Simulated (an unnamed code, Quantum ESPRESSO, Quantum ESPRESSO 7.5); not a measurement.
## F-SiSi-F chair, 1 layer in a field-effect set-up

How rigid are the bands of F-SiSi-F chair, 1 layer under field-effect doping?

Calculated with Quantum ESPRESSO 7.5; plane-wave DFT, PBE, GBRV ultrasoft pseudopotentials (geometry by the unnamed code with PAW datasets; geometry under PBE).

### Step 1. The structure

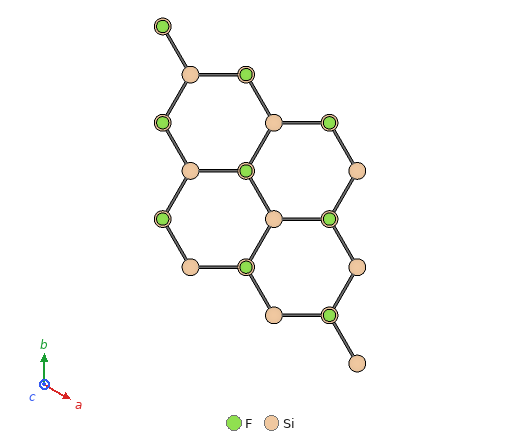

Start, viewed from above; fluorine green, silicon light orange. 3×3×1 cells are drawn.

The cell holds 4 atoms: 2 F and 2 Si. Cell: a = 3.663 Å, b = 3.663 Å, c = 26.100 Å, α = 90.0°, β = 90.0°, γ = 120.0°. Vacuum lies along c.

This sheet is a model structure: its symmetry is held, and its stability is not tested here.

### Step 2. Relaxation with the unnamed code

The geometry comes first, from a plane-wave PAW code, so that the later runs on this slab share one structure.

Contents of input.yaml:

```yaml
crystal:
  lattice:
    - [3.663, 0.0, 0.0]
    - [-1.8315, 3.1722510541, 0.0]
    - [0.0, 0.0, 26.1]
  atoms:
    - { symbol: F, position: [0.6666666667, 0.3333333333, 0.4214559387] }
    - { symbol: Si, position: [0.6666666667, 0.3333333333, 0.4858237548] }
    - { symbol: Si, position: [0.3333333333, 0.6666666667, 0.5141762452] }
    - { symbol: F, position: [0.3333333333, 0.6666666667, 0.5785440613] }
kpoints:
  mp_grid: { grid: [12, 12, 1] }
hamiltonian:
  xc: pbe
scf:
  occupations: { method: fermi_dirac, width: 0.05 }
  convergence: { dr2_threshold: 1.0e-08 }
efield:
  axis: 3
  dipole_correction: true
  ramp_position: 0.97
  ramp_width: 0.04
relax:
  f_tol: 0.01
  cell: { fix: [c, alpha, beta] }
output:
  write_potential: true
  write_density: true
  volumetric_format: npy
```

On the command line:

```sh
dft run input.yaml --threads 4 --pin off --max-ram 8192MiB --backend cpu --events-out ev --progress --plain --runs-dir out
```

Numbers of over 12 decimals in the logs are rounded to 6 here.

Log:

```text
Warning: relax.cell: scf.convergence.dr2_threshold = 1e-8 eV is looser than the 4e-10 eV advised for a relaxation that steers and ends on the stress (1e-10 eV for each atom of the cell: 4). What an SCF threshold leaves in a stress goes as its square root, and in the free energy as the threshold itself, and one threshold admits the most on a small cell: [figures from the program's tests cut] Set scf.convergence.dr2_threshold to 4e-10 eV or tighter. The threshold is an SCF's pass mark: one that does not reach it within its budget of iterations ends unconverged, or closes short of it on a stop that the run arms, and scf.convergence.dr2_threshold's page says what that costs each kind of run
Engine: dft, aarch64-unknown-linux-gnu
Pseudopotentials: kind: paw
Pseudopotential: F, paw, valence charge 7, recommended cutoff 420 eV (normal), F.paw
Pseudopotential: Si, paw, valence charge 4, recommended cutoff 420 eV (normal), Si.paw
Functional definition: PBE
  parameter kappa = 0.804
  parameter beta = 0.066725
  exchange = pbe_x(kappa = kappa, mu = beta*pi^2/3)
  correlation = pbe_c(beta = beta)
Crystal: 4 atoms, lattice volume = 303.281 Å³
Basis set: ecut = 420 eV, 5847 PW (Γ), exchange–correlation on 50×50×360 points (8 copies of the dense FFT grid, shifted against one another)
Bands: 15, of which v1, the nominal top of the filled ones, is band 11 counted from 1 (10 counted from 0)
Symmetry: 6 space group operations
k-points: 19 of 144 (time reversal used)
Non-local potential: F, projectors of the file, l = 0: 2, l = 1: 2, l = 2: 1
Non-local potential: Si, projectors of the file, l = 0: 2, l = 1: 2, l = 2: 2
PAW form: soft (Blöchl's): semilocal exchange-correlation on the pseudo side does not see the compensation charge
PAW one-centre angular grid: F, 110 points (default); XC on 64 Gauss nodes
PAW one-centre angular grid: Si, 110 points (default); XC on 64 Gauss nodes
Initial density: superposition of atomic densities (neutral atoms: chi_scale 0, normalization atom), corrected by the library's trained network
Initial wavefunctions: pseudopotential atomic-orbital guess
Functional: x = pbe(κ = 0.804, μ = 0.219515), c = pbe(β = 0.066725)
SCF iter   1: F=—  HF=-2889.117853 eV  |F-HF|=—  |Δ(HF+E_count)|=         —  Δρ=2.39e-3  dr2=2.01e-2  ethr=1.77e-3  p=-0.000 e·Å  D=-2.06e-6 V/Å  ΔV_dip=0.00 eV  dr2_dipole=8.78e-10  V_vac-E_F(+/−)=6.24/6.24 eV  ⟨swp⟩=9.3  Hψ=2307  notcnv=0
efield: sawtooth ramp at fractional position 0.9700 (set: `efield.ramp_position`, or a place that a band, a saddle search or an elastic batch's reference lends), width 0.0400; the density the first Hamiltonian is built on has a dipole p = -0.000 e·Å; the dipole correction subtracts the counter field D = -2.06e-6 V/Å, which shifts the + side's vacuum level by +0.00 eV against the − side's; the planar-averaged density in the ramp window peaks in size at 3.2e-6 e/Å³
preconditioner: auto → LDOS  [insulator: Δε(μ)=0.185 eV  Ē_g=9.769 eV  σ=0.050 eV  W_gap=0.71  n_scr=14 (ndim 8)  ℏωp=9.0 eV  f_vac=0.753  D(μ)=0.10/eV (n_scr^D=2)  ε∞_Penn≈1.9  β→1.0]
SCF iter   2: F=—  HF=-2889.114898 eV  |F-HF|=—  |Δ(HF+E_count)|=   2.95e-3  Δρ=9.37e-4  dr2=2.14e-3  ethr=9.13e-5  p=0.000 e·Å  D=1.85e-5 V/Å  ΔV_dip=-0.00 eV  dr2_dipole=7.92e-9  V_vac-E_F(+/−)=6.72/6.72 eV  ⟨swp⟩=3.1  Hψ=701  notcnv=0
SCF iter   3: F=—  HF=-2889.114322 eV  |F-HF|=—  |Δ(HF+E_count)|=   5.76e-4  Δρ=7.05e-4  dr2=8.47e-4  ethr=9.72e-6  p=-0.000 e·Å  D=-2.42e-5 V/Å  ΔV_dip=0.00 eV  dr2_dipole=1.20e-8  V_vac-E_F(+/−)=6.65/6.65 eV  ⟨swp⟩=2.1  Hψ=561  notcnv=0
SCF iter   4: F=—  HF=-2889.114113 eV  |F-HF|=—  |Δ(HF+E_count)|=   2.10e-4  Δρ=1.21e-4  dr2=4.85e-5  ethr=3.85e-6  p=0.000 e·Å  D=3.06e-6 V/Å  ΔV_dip=-0.00 eV  dr2_dipole=4.08e-10  V_vac-E_F(+/−)=6.66/6.66 eV  ⟨swp⟩=2.0  Hψ=503  notcnv=0
SCF iter   5: F=—  HF=-2889.113799 eV  |F-HF|=—  |Δ(HF+E_count)|=   3.14e-4  Δρ=2.46e-5  dr2=1.74e-6  ethr=2.20e-7  p=-0.000 e·Å  D=-2.54e-7 V/Å  ΔV_dip=0.00 eV  dr2_dipole=5.70e-12  V_vac-E_F(+/−)=6.67/6.67 eV  ⟨swp⟩=2.0  Hψ=414  notcnv=0
SCF iter   6: F=—  HF=-2889.113823 eV  |F-HF|=—  |Δ(HF+E_count)|=   2.37e-5  Δρ=3.81e-6  dr2=3.03e-8  ethr=7.91e-9  p=-0.000 e·Å  D=-8.80e-7 V/Å  ΔV_dip=0.00 eV  dr2_dipole=1.55e-11  V_vac-E_F(+/−)=6.67/6.67 eV  ⟨swp⟩=2.0  Hψ=456  notcnv=0
SCF iter   7: F=-2889.113823 eV  HF=-2889.113823 eV  |F-HF|=2.53e-9  |Δ(HF+E_count)|=   1.00e-7  Δρ=1.47e-6  dr2=5.33e-9  ethr=4.55e-11  p=-0.000 e·Å  D=-2.60e-6 V/Å  ΔV_dip=0.00 eV  dr2_dipole=1.34e-10  V_vac-E_F(+/−)=6.67/6.67 eV  ⟨swp⟩=9.3  Hψ=1965  notcnv=0
SCF 1 converged in 7 iterations: F = -2889.113823 eV  dr2 = 5.33e-9
  greatest PAW one-centre occupation: 0.932 electrons in one spin orbital (limit 2), on the F atom at site 0 (counted from 0), in its partial waves of l = 0
relax step   1: F+E_penalty+E_count = -2889.11382288 eV  Δ(F+E_penalty+E_count) = +0.000e0 eV  max|allowed force component| = 2.170e0 eV/Å  Δτ_max = 0.0000 Å  P = +1.225 GPa  Ω = 303.281 Å³  fix = [c, alpha, beta]  reactions: c -2.196 GPa  (7 SCF iters, accepted)
Crystal: 4 atoms, lattice volume = 330.440 Å³
Basis set: ecut = 420 eV, 6447 PW (Γ), exchange–correlation on 50×50×360 points (8 copies of the dense FFT grid, shifted against one another)
Initial density: handed on by an earlier stage of this run
Initial wavefunctions: those handed on with the density
iter 1 solved again at ethr=1.83e-4 eV; its pass at ethr=3.10e-3 eV (dr2=4.04e-2 eV) is discarded
SCF iter   1: F=—  HF=-2889.459161 eV  |F-HF|=—  |Δ(HF+E_count)|=         —  Δρ=5.24e-3  dr2=4.09e-2  ethr=1.83e-4  p=-0.000 e·Å  D=-2.21e-6 V/Å  ΔV_dip=0.00 eV  dr2_dipole=1.69e-10  V_vac-E_F(+/−)=6.33/6.33 eV  ⟨swp⟩=1.7  Hψ=2451  notcnv=0
efield: sawtooth ramp at fractional position 0.9700 (set: `efield.ramp_position`, or a place that a band, a saddle search or an elastic batch's reference lends), width 0.0400; the density the first Hamiltonian is built on has a dipole p = -0.000 e·Å; the dipole correction subtracts the counter field D = -2.21e-6 V/Å, which shifts the + side's vacuum level by +0.00 eV against the − side's; the planar-averaged density in the ramp window peaks in size at 2.1e-6 e/Å³
preconditioner: auto → none  [insulator: Δε(μ)=0.479 eV  Ē_g=9.788 eV  σ=0.050 eV  W_gap=0.98  n_scr=14 (ndim 8)  ℏωp=8.7 eV  f_vac=0.764  D(μ)=0.01/eV (n_scr^D=0)  ε∞_Penn≈1.8]
[...]
relax step   5: F+E_penalty+E_count = -2889.52359022 eV  Δ(F+E_penalty+E_count) = -1.187e-3 eV  max|allowed force component| = 3.702e-3 eV/Å  Δτ_max = 0.0083 Å  P = -0.039 GPa  Ω = 345.529 Å³  energy of the carried Pulay correction = -2.053e-2 eV  fix = [c, alpha, beta]  reactions: c -0.112 GPa  (6 SCF iters, accepted)
[...]
relax step   6: F+E_penalty+E_count = -2889.58569313 eV  Δ(F+E_penalty+E_count) = -6.210e-2 eV  max|allowed force component| = 1.093e-2 eV/Å  Δτ_max = 0.0000 Å  P = +0.247 GPa  Ω = 345.529 Å³  fix = [c, alpha, beta]  reactions: c +0.012 GPa  stress off target by 3.65e-1 GPa on what of the cell is left free  SCF on the basis re-selected at this cell (its energy is not comparable with the rows above)  (6 SCF iters)
[...]
relax step   7: F+E_penalty+E_count = -2889.59187003 eV  Δ(F+E_penalty+E_count) = -6.177e-3 eV  max|allowed force component| = 4.832e-2 eV/Å  Δτ_max = 0.0072 Å  P = +0.111 GPa  Ω = 351.715 Å³  energy of the carried Pulay correction = -3.203e-3 eV  fix = [c, alpha, beta]  reactions: c +0.077 GPa  (7 SCF iters, accepted)
[...]
relax step   8: F+E_penalty+E_count = -2889.59102095 eV  Δ(F+E_penalty+E_count) = +8.491e-4 eV  max|allowed force component| = 2.486e-3 eV/Å  Δτ_max = 0.0036 Å  P = -0.010 GPa  Ω = 355.594 Å³  energy of the carried Pulay correction = -5.466e-3 eV  fix = [c, alpha, beta]  reactions: c +0.002 GPa  (7 SCF iters, accepted)
iter 1 solved again at ethr=7.31e-7 eV; its pass at ethr=3.10e-3 eV (dr2=1.61e-4 eV) is discarded
SCF iter   1: F=—  HF=-2889.597084 eV  |F-HF|=—  |Δ(HF+E_count)|=         —  Δρ=1.32e-4  dr2=9.41e-6  ethr=7.31e-7  p=0.000 e·Å  D=6.56e-7 V/Å  ΔV_dip=-0.00 eV  dr2_dipole=7.46e-12  V_vac-E_F(+/−)=6.08/6.08 eV  ⟨swp⟩=3.0  Hψ=3034  notcnv=0
efield: sawtooth ramp at fractional position 0.9700 (set: `efield.ramp_position`, or a place that a band, a saddle search or an elastic batch's reference lends), width 0.0400; the density the first Hamiltonian is built on has a dipole p = 0.000 e·Å; the dipole correction subtracts the counter field D = 6.56e-7 V/Å, which shifts the + side's vacuum level by -0.00 eV against the − side's; the planar-averaged density in the ramp window peaks in size at 1.0e-6 e/Å³
preconditioner: auto → none  [insulator: Δε(μ)=0.683 eV  Ē_g=9.728 eV  σ=0.050 eV  W_gap=1.00  n_scr=14 (ndim 8)  ℏωp=8.4 eV  f_vac=0.768  D(μ)=0.00/eV (n_scr^D=0)  ε∞_Penn≈1.7]
SCF iter   2: F=—  HF=-2889.596879 eV  |F-HF|=—  |Δ(HF+E_count)|=   2.05e-4  Δρ=5.79e-5  dr2=4.43e-6  ethr=4.28e-8  p=0.000 e·Å  D=2.03e-6 V/Å  ΔV_dip=-0.00 eV  dr2_dipole=1.16e-11  V_vac-E_F(+/−)=6.08/6.08 eV  ⟨swp⟩=2.1  Hψ=492  notcnv=0
SCF iter   3: F=—  HF=-2889.596963 eV  |F-HF|=—  |Δ(HF+E_count)|=   8.40e-5  Δρ=3.46e-5  dr2=9.14e-7  ethr=2.01e-8  p=0.000 e·Å  D=3.96e-7 V/Å  ΔV_dip=-0.00 eV  dr2_dipole=1.34e-11  V_vac-E_F(+/−)=6.07/6.07 eV  ⟨swp⟩=2.3  Hψ=488  notcnv=0
SCF iter   4: F=—  HF=-2889.597018 eV  |F-HF|=—  |Δ(HF+E_count)|=   5.47e-5  Δρ=2.86e-6  dr2=1.08e-8  ethr=4.16e-9  p=0.000 e·Å  D=2.04e-6 V/Å  ΔV_dip=-0.00 eV  dr2_dipole=1.12e-11  V_vac-E_F(+/−)=6.07/6.07 eV  ⟨swp⟩=2.0  Hψ=482  notcnv=0
SCF iter   5: F=-2889.597020 eV  HF=-2889.597020 eV  |F-HF|=1.53e-7  |Δ(HF+E_count)|=   2.21e-6  Δρ=8.56e-7  dr2=2.15e-9  ethr=4.55e-11  p=-0.000 e·Å  D=-9.80e-7 V/Å  ΔV_dip=0.00 eV  dr2_dipole=9.43e-11  V_vac-E_F(+/−)=6.08/6.07 eV  ⟨swp⟩=12.9  Hψ=2320  notcnv=0
SCF 9 converged in 5 iterations: F = -2889.597020 eV  dr2 = 2.15e-9
relax step   9: F+E_penalty+E_count = -2889.59702021 eV  Δ(F+E_penalty+E_count) = -5.999e-3 eV  max|allowed force component| = 1.347e-3 eV/Å  Δτ_max = 0.0000 Å  P = +0.001 GPa  Ω = 355.594 Å³  fix = [c, alpha, beta]  reactions: c -0.002 GPa  stress off target by 3.23e-3 GPa on what of the cell is left free  SCF on the basis re-selected at this cell (its energy is not comparable with the rows above)  (5 SCF iters)
basis re-selected at this cell: Δ(F+E_penalty+E_count) = -5.999e-3 eV, ΔP = +0.011 GPa vs the last step (what re-selecting the basis moved, of the pressure what is left beyond the Pulay correction that the steps carried, after the strain that the cell walked since its last selection, with what the two solves' SCF thresholds leave and, on support functions, any second-order correction that the steps lacked; it is no m [...]
WARN: The output density's exchange-correlation potential varies sharply where the density is thin. Do not read a vacuum level from v_tot or v_xc, or from such a field of the output density. On a cell that repeats whose density bears no net charge and no dipole along the vacuum's axis use v_es (v_loc + v_h of the components); under efield.dipole_correction with no amplitude use v_es + v_field, which holds any externa [...]
SCF converged after 5 iterations
Free energy (F): -2889.597020 eV
Harris-Foulkes:  -2889.597020 eV  (|F-HF|=1.53e-7)
Internal energy: -2889.597000 eV  (E = F + TS)
E sigma→0 (E₀):  -2889.597010 eV
Entropy (-TS):   -0.000020 eV (-0.005 meV/atom)
Fermi energy:    -4.108248 eV
Dipole field:    D = 0.000009 V/Å  (p = 0.000017 e·Å, saw-weighted, corrected)
Work function:   Φ+ = 6.0749 eV   Φ− = 6.0751 eV
Levels:          The Fermi level and band energies are counted from a zero that moves with the ramp; work functions are not
--- Per-component energies (eV) ---
  E_band       = -291.702173
  E_kinetic    = 494.791139
  E_local      = -10222.627239  (includes V_loc(G=0)·N_el)
  E_nonlocal   = 197.122033
  E_hartree    = 4836.328985
  E_xc         = -269.081934
  E_vxc        = -296.766350  (∫ρ·V_xc dr)
  E_paw        = -1426.367894  (= ΣΔE_a)
  E_vpaw       = -136.883471  (= ΣTr[D̂ρ^β])
  E_aug_tail   = 0.004125  (compensation charges beyond the density's cutoff)
  E_efield     = 0.000000  (sawtooth field / dipole correction)
  E_vefield    = -0.000051  (∫n·V_field dr)
  E_ewald      = 3500.233783
  E_smearing   = -0.000020  (= −TS)
  E_closure    = -0.000000  (closes the sum)
  Σ components = -2889.597020   (vs F -2889.597020, Δ=0.00e0)
--- Forces (eV/Å), atoms counted from 1 ---
  atom   1  F      0.00000000     0.00000000     0.00134661
  atom   2  Si     0.00000000     0.00000000    -0.00114751
  atom   3  Si    -0.00000000    -0.00000000     0.00113957
  atom   4  F      0.00000000    -0.00000000    -0.00134202
  max |Σ_I F_I| component: 3.35e-6 eV/Å
--- Stress (GPa, compression-positive) ---
        0.003228       0.000000       0.000000
       -0.000000       0.003228      -0.000000
        0.000000      -0.000000      -0.002298
  P = ⅓ Tr σ = 0.0014 GPa (0.014 kbar)
--- Band table (eV; the first three rows and the last of 19) ---
  k-point 0: bands = [... 7 lower, -9.4781, -9.4781, -4.4725, -4.4725, -3.7898, -0.8084, -0.7650, -0.7650]
  k-point 1: bands = [... 7 lower, -9.4803, -9.4654, -5.0543, -4.5929, -3.5026, -0.9277, -0.4879, -0.3512]
  k-point 2: bands = [... 7 lower, -9.4875, -9.4312, -6.0058, -4.8651, -3.1477, -1.2558, 0.2482, 0.6878]
  k-point 18: bands = [... 7 lower, -9.6763, -8.7038, -8.7038, -6.9298, -0.0548, -0.0548, 1.7451, 1.7507]
--- Relaxed structure (7 steps of the walk, 7 accepted, 2 SCFs on fresh bases) ---
  F+E_penalty+E_count = -2889.59702021 eV   max|allowed force component| = 1.347e-3 eV/Å   (the final SCF, on the basis selected at the relaxed cell)
  cell:  # Å, volume = 355.5936 Å³
    - [3.966354, 0.0, 0]
    - [-1.983177, 3.434963, 0]
    - [0, 0, 26.1]
  atoms:
    - { symbol: F, position: [0.666667, 0.333333, 0.424219] }
    - { symbol: Si, position: [0.666667, 0.333333, 0.486577] }
    - { symbol: Si, position: [0.333333, 0.666667, 0.513423] }
    - { symbol: F, position: [0.333333, 0.666667, 0.575781] }
```

Run time: 20 s. Hardware: 4 threads of Arm Neoverse V1, shared host; peak memory 0.57 GiB.

Relaxation path:

| step | energy less that of the first step (eV) | largest force component (eV/Å) | pressure (GPa) | volume (Å³) |
| --- | --- | --- | --- | --- |
| 1 | 0.0000 | 2.1700 | 1.22 | 303.28 |
| 2 | -0.3372 | 1.2591 | 0.27 | 330.44 |
| 3 | -0.4088 | 0.1925 | -0.10 | 344.14 |
| 4 | -0.4086 | 0.0785 | 0.01 | 346.26 |
| 5 | -0.4098 | 0.0037 | -0.04 | 345.53 |
| 6* | -0.4719 | 0.0109 | 0.25 | 345.53 |
| 7 | -0.4780 | 0.0483 | 0.11 | 351.72 |
| 8 | -0.4772 | 0.0025 | -0.01 | 355.59 |
| 9* | -0.4832 | 0.0013 | 0.00 | 355.59 |

Relaxation steps marked * repeat the geometry before them on a plane-wave basis chosen anew for their cell, so energy and pressure can jump there.

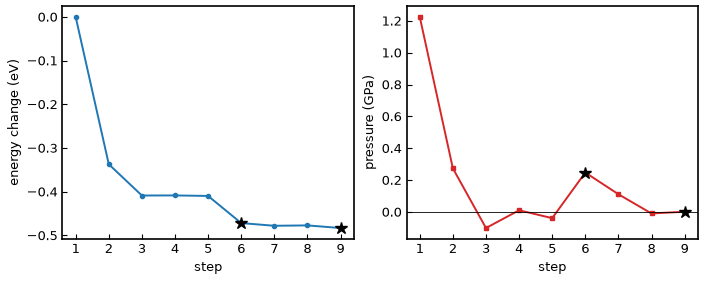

Energy and pressure along the relaxation. Stars mark steps on a basis chosen anew.

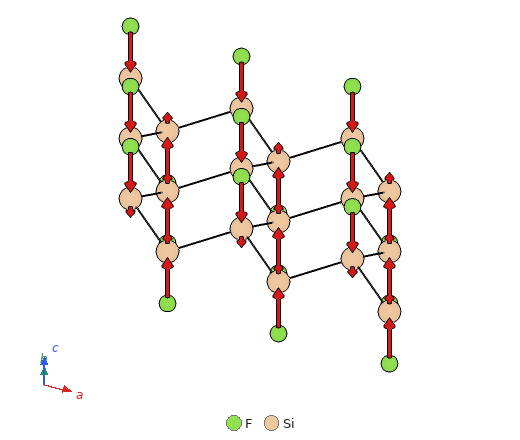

Displacements in the relaxation, exaggerated, measured against the changing cell; the longest in the cell stands for 0.07 Å. 3×3×1 cells are drawn.

| cell as run | before | after | change |
| --- | --- | --- | --- |
| a (Å) | 3.663 | 3.966 | +8.3 % |
| b (Å) | 3.663 | 3.966 | +8.3 % |

The atoms that moved most (Å, along periodic axes as changes of fractional coordinates times the final cell, across vacuum about the mean position):

| atom | dx | dy | dz | length |
| --- | --- | --- | --- | --- |
| F4 | 0.000 | 0.000 | -0.072 | 0.072 |
| F1 | 0.000 | 0.000 | 0.072 | 0.072 |
| Si2 | 0.000 | 0.000 | 0.020 | 0.020 |
| Si3 | 0.000 | 0.000 | -0.020 | 0.020 |

The relaxed structure:

```xyz
4
Lattice="3.9664 0.0000 0.0000 -1.9832 3.4350 0.0000 0.0000 0.0000 26.1000" Properties=species:S:1:pos:R:3
F     1.9832    1.1450   11.0721
Si    1.9832    1.1450   12.6997
Si    0.0000    2.2900   13.4003
F     0.0000    2.2900   15.0279
```

Numbers from this step:

| Property | Result |
| --- | --- |
| free energy | -2889.5970 eV |
| Fermi energy | -4.108 eV |
| gap by band count | 0.6827 eV |
| symmetry operations | 6 |
| dipole along the normal | 1.73e-5 e·Å |
| vacuum level at the upper face over a Fermi level inside the gap | 6.075 eV |
| vacuum level at the lower face over a Fermi level inside the gap | 6.075 eV |

(Continued in part 2 of 6.)

[Logs are printed without paths, hosts, clocks, repeated set-up lines and the standing remarks that a program may print on its own settings, such as how far it seeks lower states.]

[Hosts, paths, dates, database ids (printed as entryN), source tags and the programs' standing remarks are cut or masked in the printed files.]

[Maps of the electrostatic potential energy from the unnamed code leave out the sawtooth potential of an applied field or a dipole correction, so their vacuum need not be flat; planar profiles and work functions include it.]
